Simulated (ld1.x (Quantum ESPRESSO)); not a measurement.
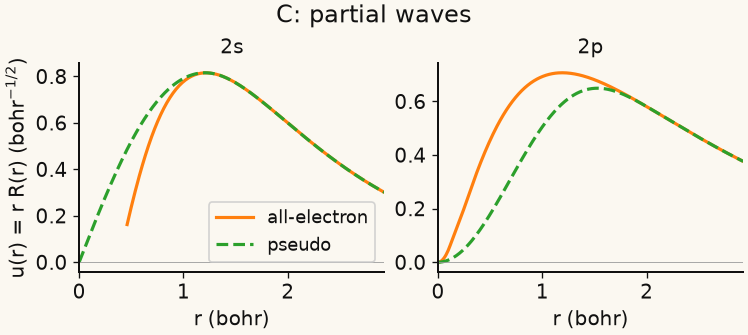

*Pseudo-waves (dashed) against the all-electron radial functions (solid). The innermost oscillations of some all-electron curves aren't drawn. Reference configuration 2s2 2p2.*

- Matching radii: 2s at 1.30 bohr; 2p at 2.25 bohr. The curves merge smoothly, so the plot gives these only roughly.
- Nodes of the pseudo-waves: 2s has no node; 2p has no node. In the spherical-Bessel test 2p stands at 0.023 Ry at the top cutoff of 400 Ry against −0.398 Ry all-electron. The test also has a p level at −10.1 Ry, far below the valence levels of the same l, which points to ghost states. No cutoff can be given, and the search for ghost states has no verdict.

**Run report: C, pseudopotential generation (part 1 of 2)**

- system: carbon (C, Z = 6), core [He], reference valence 2s2 2p2, valence charge 4.
- method: ultrasoft potential, LDA (PZ), scalar-relativistic, made with ld1.x (Quantum ESPRESSO) 7.5

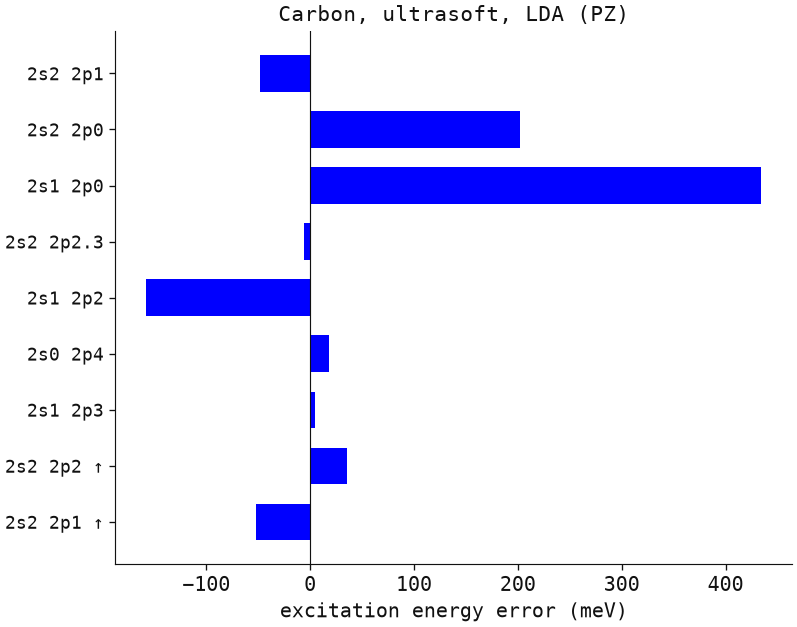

*Errors, all-electron minus pseudo, of the energies of valence configurations relative to the unpolarised reference 2s2 2p2. An arrow marks spin-polarised runs filled by Hund’s rule.*

- Worst configuration: 2s1 2p0 (charge +3): the error is +435 meV on an all-electron energy of +83.22 eV relative to the reference, or 0.52 %.
- Configurations within 10 meV and within 50 meV: 2 and 5 of 9.
- Errors in meV: 2s2 2p1: -48; 2s2 2p0: +202; 2s1 2p0: +435; 2s2 2p2.3: -5.6; 2s1 2p2: -158; 2s0 2p4: +19; 2s1 2p3: +4.4; 2s2 2p2 ↑: +35; 2s2 2p1 ↑: -53.

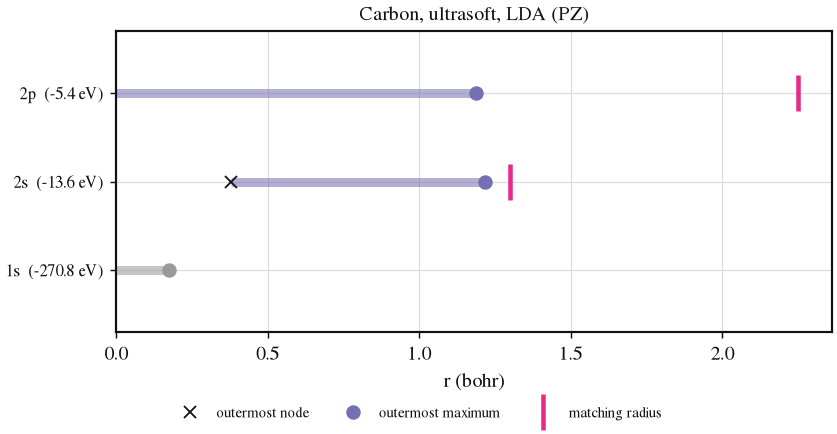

*Outer shells of the all-electron reference atom: each bar runs from the outermost node (or the nucleus) to the outermost maximum of u(r); the tick is the radius chosen for the pseudo-wave. Shells without a tick have no pseudo-wave of their own. Levels, nodes and maxima are from ld1.x, scalar-relativistic.*

- Radii against the shells: 2s: 1.30 bohr, outside the maximum; 2p: 2.25 bohr, outside the maximum.

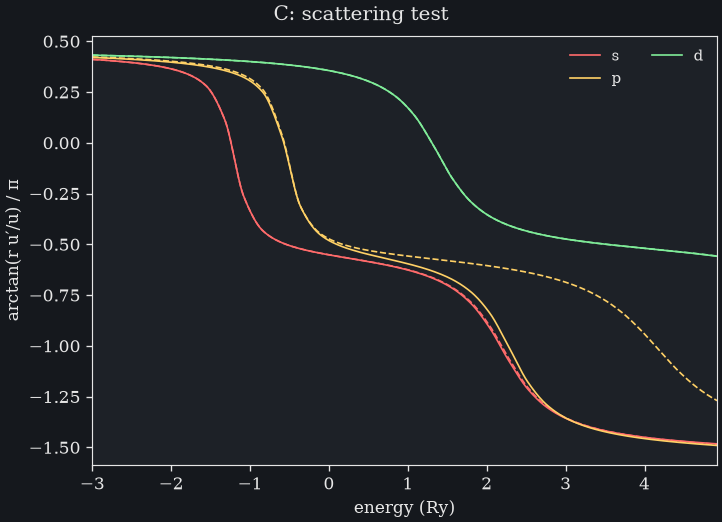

*Unwrapped phase arctan(r u′/u) in units of π against energy, all-electron (solid) and pseudo (dashed); the pseudo phase is matched to the all-electron one at the reference energy. Here u = r R(r).*

- First channel to depart above its reference energy: the p channel: its phase error passes 0.05 rad 0.7 Ry above its reference energy, while s stays within 0.05 rad to the top of the range.
- Poles, where the radial function vanishes at the test radius: s: all-electron at -0.5 Ry, pseudo at -0.5 Ry; p: all-electron at 0.1 Ry, pseudo at 0.2 Ry; d: all-electron at 3.5 Ry, pseudo at 3.5 Ry.
- Range over which the phases agree within 0.05 rad: s: over the whole range drawn; p: up to about 0.3 Ry; d: over the whole range drawn.

Input and output of the run follow.

Input file:
```
 &input
   title='C', zed=6., rel=1, dft='PZ', iswitch=3,
   config='[He] 2s2 2p2 3d-2',
   nld=3, rlderiv=2.45, eminld=-3.0, emaxld=5.0, deld=0.02
 /
 &inputp
   pseudotype=3, tm=.true., lloc=-1, rcloc=1.70,
   nlcc=.true., new_core_ps=.true., rcore=0.80,
   file_pseudopw='C.UPF', file_wfcaegen='ae.wfc', file_wfcncgen='nc.wfc', file_beta='beta', file_chi='chi', file_wfcusgen='us.wfc'
 /
6
2S  1  0   2.00   0.00  1.20  1.30  0.0
2S  1  0   0.00   3.90  1.20  1.30  0.0
2P  2  1   2.00   0.00  1.90  2.25  0.0
2P  2  1   0.00   4.60  1.90  2.25  0.0
3D  3  2  -2.00  -0.05  1.65  1.95  0.0
3D  3  2  -2.00   0.90  1.65  1.95  0.0
 &test
   configts(1)='2s2 2p2'
 /
```

Input of the test run:
```
 &input
   title='C', zed=6., rel=1, dft='PZ', iswitch=2,
   config='[He] 2s2 2p2 3d-2'
 /
 &test
   file_pseudo='C.UPF', nconf=10,
   configts(1)='2s2 2p2',
   configts(2)='2s2 2p1',
   configts(3)='2s2 2p0',
   configts(4)='2s1 2p0',
   configts(5)='2s2 2p2.3',
   configts(6)='2s1 2p2',
   configts(7)='2s0 2p4',
   configts(8)='2s1 2p3',
   configts(9)='2s2 2p2', lsdts(9)=1,
   configts(10)='2s2 2p1', lsdts(10)=1
 /
```

Launched with:
```bash
ld1.x < C.in > C.out
```

Output:
```
     Program LD1 v.7.5
     --------------------------- All-electron run ----------------------------

     C
     scalar relativistic calculation

     atomic number is  6.00
     dft =PZ   lsd =0 sic =0 latt =0  beta=0.20 tr2=1.0E-14
     Exchange-correlation= PZ
                           (   1   1   0   0   0   0   0)
     mesh =1073 r(mesh) = 100.30751 a.u. xmin = -7.00 dx = 0.01250
     1 Ry =  13.60569312 eV, c = 137.03599908

     n l     nl                  e(Ry)          e(Ha)          e(eV)
     1 0     1S 1( 2.00)       -19.9045        -9.9522      -270.8145
     2 0     2S 1( 2.00)        -1.0028        -0.5014       -13.6439
     2 1     2P 1( 2.00)        -0.3984        -0.1992        -5.4201

     final scf error:  4.8E-15 reached in  19 iterations

     Etot =     -74.880852 Ry,     -37.440426 Ha,   -1018.805888 eV

     Ekin =      74.467893 Ry,      37.233946 Ha,    1013.187298 eV
     Encl =    -175.155012 Ry,     -87.577506 Ha,   -2383.105341 eV
     Eh   =      35.264635 Ry,      17.632317 Ha,     479.799801 eV
     Exc  =      -9.458368 Ry,      -4.729184 Ha,    -128.687646 eV

     normalization and overlap integrals

     s(1S/1S) =  1.000000  <r> =   0.2727  <r2> =    0.1008  r(max) =   0.1752
     s(2S/2S) =  1.000000  <r> =   1.5829  <r2> =    3.0397  r(max) =   1.2162
     s(2P/2P) =  1.000000  <r> =   1.7944  <r2> =    4.2270  r(max) =   1.1862

     ------------------------ End of All-electron run ------------------------

     --------------------- Generating US pseudopotential ---------------------

      Generating local potential from pseudized AE potential:
      Matching radius rcloc =   1.7000

      Local pseudo, rcloc= 1.704 Estimated cut-off energy=     8.34 Ry

      Computing core charge for nlcc:

       r > 0.81 : true rho core
      Core charge pseudized with two Bessel functions
      Integrated core pseudo-charge :   0.41

      Wfc   2S  rcut= 1.201  Using Troullier-Martins method
      Wfc-us  2S rcutus= 1.295  Estimated cut-off energy=    26.86 Ry

      Wfc   2S  rcut= 1.201  Using Troullier-Martins method
      Wfc-us  2S rcutus= 1.295  Estimated cut-off energy=    42.19 Ry

      Wfc   2P  rcut= 1.884  Using Troullier-Martins method
      Wfc-us  2P rcutus= 2.244  Estimated cut-off energy=    15.67 Ry

      Wfc   2P  rcut= 1.884  Using Troullier-Martins method
      Wfc-us  2P rcutus= 2.244  Estimated cut-off energy=    18.32 Ry

      Wfc   3D  rcut= 1.662  Using Troullier-Martins method
      Wfc-us  3D rcutus= 1.931  Estimated cut-off energy=    27.21 Ry

      Wfc   3D  rcut= 1.662  Using Troullier-Martins method
      Wfc-us  3D rcutus= 1.931  Estimated cut-off energy=    28.11 Ry

     ------------------- End of pseudopotential generation -------------------

     --------------------------- All-electron run ----------------------------

     C
     scalar relativistic calculation

     atomic number is  6.00
     dft =PZ   lsd =0 sic =0 latt =0  beta=0.20 tr2=1.0E-14
     Exchange-correlation= PZ
                           (   1   1   0   0   0   0   0)
     mesh =1073 r(mesh) = 100.30751 a.u. xmin = -7.00 dx = 0.01250
     1 Ry =  13.60569312 eV, c = 137.03599908

     n l     nl                  e(Ry)          e(Ha)          e(eV)
     1 0     1S 1( 2.00)       -19.9045        -9.9522      -270.8145
     2 0     2S 1( 2.00)        -1.0028        -0.5014       -13.6439
     2 1     2P 1( 2.00)        -0.3984        -0.1992        -5.4201

     final scf error:  4.8E-15 reached in  19 iterations

     Etot =     -74.880852 Ry,     -37.440426 Ha,   -1018.805888 eV

     Ekin =      74.467893 Ry,      37.233946 Ha,    1013.187298 eV
     Encl =    -175.155012 Ry,     -87.577506 Ha,   -2383.105341 eV
     Eh   =      35.264635 Ry,      17.632317 Ha,     479.799801 eV
     Exc  =      -9.458368 Ry,      -4.729184 Ha,    -128.687646 eV

     normalization and overlap integrals

     s(1S/1S) =  1.000000  <r> =   0.2727  <r2> =    0.1008  r(max) =   0.1752
     s(2S/2S) =  1.000000  <r> =   1.5829  <r2> =    3.0397  r(max) =   1.2162
     s(2P/2P) =  1.000000  <r> =   1.7944  <r2> =    4.2270  r(max) =   1.1862

     ------------------------ End of All-electron run ------------------------

     Computing logarithmic derivative in   2.46455
     Computing logarithmic derivative in   2.46455
     Computing the partial wave expansion
     R is outside the sphere for l=    0 j= 0.00
     R is outside the sphere for l=    0 j= 0.00
     R is outside the sphere for l=    1 j= 0.00
     R is outside the sphere for l=    1 j= 0.00
     R is outside the sphere for l=    2 j= 0.00
     R is outside the sphere for l=    2 j= 0.00

     ---------------------- Testing the pseudopotential ----------------------

     C
     scalar relativistic calculation

     atomic number is  6.00   valence charge is  4.00
     dft =PZ   lsd =0 sic =0 latt =0  beta=0.20 tr2=1.0E-14
     mesh =1073 r(mesh) = 100.30751 xmin = -7.00 dx = 0.01250

     n l     nl             e AE (Ry)        e PS (Ry)    De AE-PS (Ry)
     1 0     2S   1( 2.00)       -1.00281       -1.00284        0.00003
     2 1     2P   1( 2.00)       -0.39837       -0.39840        0.00003

     eps = 2.7E-15  iter =  3

     Etot =     -74.880852 Ry,     -37.440426 Ha,   -1018.805888 eV
     Etotps =   -11.178439 Ry,      -5.589220 Ha,    -152.090416 eV

     Ekin =       4.155440 Ry,       2.077720 Ha,      56.537640 eV
     Encl =     -21.888926 Ry,     -10.944463 Ha,    -297.814004 eV
     Ehrt =       8.697642 Ry,       4.348821 Ha,     118.337447 eV
     Ecxc =      -3.351401 Ry,      -1.675700 Ha,     -45.598130 eV
     (Ecc =      -0.461463 Ry,      -0.230732 Ha,      -6.278528 eV)
     Epseu=       1.208805 Ry,       0.604402 Ha,      16.446629 eV

     ---------------------- End of pseudopotential test ----------------------
```

Output of the test run (extracts):
```
     ---------------------- Testing the pseudopotential ----------------------

     C
     scalar relativistic calculation

     atomic number is  6.00   valence charge is  4.00
     dft =PZ   lsd =0 sic =0 latt =0  beta=0.20 tr2=1.0E-14
     mesh =1073 r(mesh) = 100.30751 xmin = -7.00 dx = 0.01250

     n l     nl             e AE (Ry)        e PS (Ry)    De AE-PS (Ry)
     1 0     2S   1( 2.00)       -1.00281       -1.00284        0.00003
     2 1     2P   1( 2.00)       -0.39837       -0.39840        0.00003

     eps = 2.7E-15  iter =  3

     Etot =     -74.880852 Ry,     -37.440426 Ha,   -1018.805888 eV
     Etotps =   -11.178439 Ry,      -5.589220 Ha,    -152.090416 eV

     Ekin =       4.155440 Ry,       2.077720 Ha,      56.537640 eV
     Encl =     -21.888926 Ry,     -10.944463 Ha,    -297.814004 eV
     Ehrt =       8.697642 Ry,       4.348821 Ha,     118.337447 eV
     Ecxc =      -3.351401 Ry,      -1.675700 Ha,     -45.598130 eV
     (Ecc =      -0.461463 Ry,      -0.230732 Ha,      -6.278528 eV)
     Epseu=       1.208805 Ry,       0.604402 Ha,      16.446629 eV

     ---------------------- End of pseudopotential test ----------------------

     ---------------------- Testing the pseudopotential ----------------------

     C
     scalar relativistic calculation

     atomic number is  6.00   valence charge is  4.00
     dft =PZ   lsd =0 sic =0 latt =0  beta=0.20 tr2=1.0E-14
     mesh =1073 r(mesh) = 100.30751 xmin = -7.00 dx = 0.01250

     n l     nl             e AE (Ry)        e PS (Ry)    De AE-PS (Ry)
     1 0     2S   1( 2.00)       -1.88207       -1.89328        0.01121  !
     2 1     2P   1( 1.00)       -1.25846       -1.26097        0.00251

     eps = 2.8E-15  iter = 10

     Etot =     -74.073263 Ry,     -37.036632 Ha,   -1007.818092 eV
     Etotps =   -10.367319 Ry,      -5.183660 Ha,    -141.054564 eV
     dEtot_ae =       0.807588 Ry
     dEtot_ps =       0.811120 Ry,   Delta E=      -0.003532 Ry

     Ekin =       3.525880 Ry,       1.762940 Ha,      47.972038 eV
     Encl =     -17.584275 Ry,      -8.792137 Ha,    -239.246244 eV
     Ehrt =       5.445574 Ry,       2.722787 Ha,      74.090805 eV
     Ecxc =      -2.682019 Ry,      -1.341009 Ha,     -36.490723 eV
     (Ecc =      -0.461463 Ry,      -0.230732 Ha,      -6.278528 eV)
     Epseu=       0.927520 Ry,       0.463760 Ha,      12.619559 eV

     ---------------------- End of pseudopotential test ----------------------

     ---------------------- Testing the pseudopotential ----------------------

     C
     scalar relativistic calculation

     atomic number is  6.00   valence charge is  4.00
     dft =PZ   lsd =0 sic =0 latt =0  beta=0.20 tr2=1.0E-14
     mesh =1073 r(mesh) = 100.30751 xmin = -7.00 dx = 0.01250

     n l     nl             e AE (Ry)        e PS (Ry)    De AE-PS (Ry)
     1 0     2S   1( 2.00)       -2.95260       -2.94017       -0.01243  !
     2 1     2P   1( 0.00)       -2.34072       -2.28672       -0.05400  !

     eps = 1.4E-17  iter =  7

     Etot =     -72.290231 Ry,     -36.145115 Ha,    -983.558698 eV
     Etotps =    -8.602633 Ry,      -4.301317 Ha,    -117.044791 eV
     dEtot_ae =       2.590621 Ry
     dEtot_ps =       2.575806 Ry,   Delta E=       0.014815 Ry

     Ekin =       2.522732 Ry,       1.261366 Ha,      34.323512 eV
     Encl =     -12.362172 Ry,      -6.181086 Ha,    -168.195920 eV
     Ehrt =       2.624917 Ry,       1.312459 Ha,      35.713817 eV
     Ecxc =      -1.908036 Ry,      -0.954018 Ha,     -25.960149 eV
     (Ecc =      -0.461463 Ry,      -0.230732 Ha,      -6.278528 eV)
     Epseu=       0.519926 Ry,       0.259963 Ha,       7.073949 eV

     ---------------------- End of pseudopotential test ----------------------

     ---------------------- Testing the pseudopotential ----------------------

     C
     scalar relativistic calculation

     atomic number is  6.00   valence charge is  4.00
     dft =PZ   lsd =0 sic =0 latt =0  beta=0.20 tr2=1.0E-14
     mesh =1073 r(mesh) = 100.30751 xmin = -7.00 dx = 0.01250

     n l     nl             e AE (Ry)        e PS (Ry)    De AE-PS (Ry)
     1 0     2S   1( 1.00)       -4.10639       -4.08388       -0.02251  !
     2 1     2P   1( 0.00)       -3.53383       -3.40449       -0.12934  !

     eps = 9.5E-15  iter =  5

     Etot =     -68.764525 Ry,     -34.382263 Ha,    -935.589027 eV
     Etotps =    -5.094052 Ry,      -2.547026 Ha,     -69.308106 eV
     dEtot_ae =       6.116326 Ry
     dEtot_ps =       6.084388 Ry,   Delta E=       0.031939 Ry

     Ekin =       1.464345 Ry,       0.732173 Ha,      19.923433 eV
     Encl =      -6.428036 Ry,      -3.214018 Ha,     -87.457880 eV
     Ehrt =       0.695297 Ry,       0.347648 Ha,       9.459992 eV
     Ecxc =      -1.113911 Ry,      -0.556956 Ha,     -15.155536 eV
     (Ecc =      -0.461463 Ry,      -0.230732 Ha,      -6.278528 eV)
     Epseu=       0.288253 Ry,       0.144127 Ha,       3.921883 eV

     ---------------------- End of pseudopotential test ----------------------

     ---------------------- Testing the pseudopotential ----------------------

     C
     scalar relativistic calculation

     atomic number is  6.00   valence charge is  4.00
     dft =PZ   lsd =0 sic =0 latt =0  beta=0.20 tr2=1.0E-14
     mesh =1073 r(mesh) = 100.30751 xmin = -7.00 dx = 0.01250

     n l     nl             e AE (Ry)        e PS (Ry)    De AE-PS (Ry)
     1 0     2S   1( 2.00)       -0.78826       -0.78519       -0.00308
     2 1     2P   1( 2.30)       -0.19408       -0.19156       -0.00252

     eps = 7.8E-15  iter =  7

     Etot =     -74.968981 Ry,     -37.484491 Ha,   -1020.004955 eV
     Etotps =   -11.266160 Ry,      -5.633080 Ha,    -153.283913 eV
     dEtot_ae =      -0.088130 Ry
     dEtot_ps =      -0.087720 Ry,   Delta E=      -0.000409 Ry

     Ekin =       4.254833 Ry,       2.127416 Ha,      57.889947 eV
     Encl =     -22.894717 Ry,     -11.447358 Ha,    -311.498488 eV
     Ehrt =       9.622817 Ry,       4.811408 Ha,     130.925094 eV
     Ecxc =      -3.506839 Ry,      -1.753419 Ha,     -47.712973 eV
     (Ecc =      -0.461463 Ry,      -0.230732 Ha,      -6.278528 eV)
     Epseu=       1.257746 Ry,       0.628873 Ha,      17.112507 eV

     ---------------------- End of pseudopotential test ----------------------

     ---------------------- Testing the pseudopotential ----------------------

     C
     scalar relativistic calculation

     atomic number is  6.00   valence charge is  4.00
     dft =PZ   lsd =0 sic =0 latt =0  beta=0.20 tr2=1.0E-14
     mesh =1073 r(mesh) = 100.30751 xmin = -7.00 dx = 0.01250

     n l     nl             e AE (Ry)        e PS (Ry)    De AE-PS (Ry)
     1 0     2S   1( 1.00)       -1.88868       -1.91574        0.02707  !
     2 1     2P   1( 2.00)       -1.26365       -1.28328        0.01963  !

     eps = 1.4E-15  iter =  7

     Etot =     -73.448949 Ry,     -36.724474 Ha,    -999.323857 eV
     Etotps =    -9.734936 Ry,      -4.867468 Ha,    -132.450547 eV
     dEtot_ae =       1.431903 Ry
     dEtot_ps =       1.443504 Ry,   Delta E=      -0.011601 Ry

     Ekin =       3.837561 Ry,       1.918780 Ha,      52.212675 eV
     Encl =     -17.454767 Ry,      -8.727384 Ha,    -237.484207 eV
     Ehrt =       5.369395 Ry,       2.684697 Ha,      73.054335 eV
     Ecxc =      -2.652098 Ry,      -1.326049 Ha,     -36.083633 eV
     (Ecc =      -0.461463 Ry,      -0.230732 Ha,      -6.278528 eV)
     Epseu=       1.164974 Ry,       0.582487 Ha,      15.850284 eV

     ---------------------- End of pseudopotential test ----------------------
```

(Continued in part 2.) Outcome of the run: generated; the Bessel test doesn't meet the 2p level.

Run time: the calculation behind this took 0.89 s of wall time on one thread (processor not recorded).
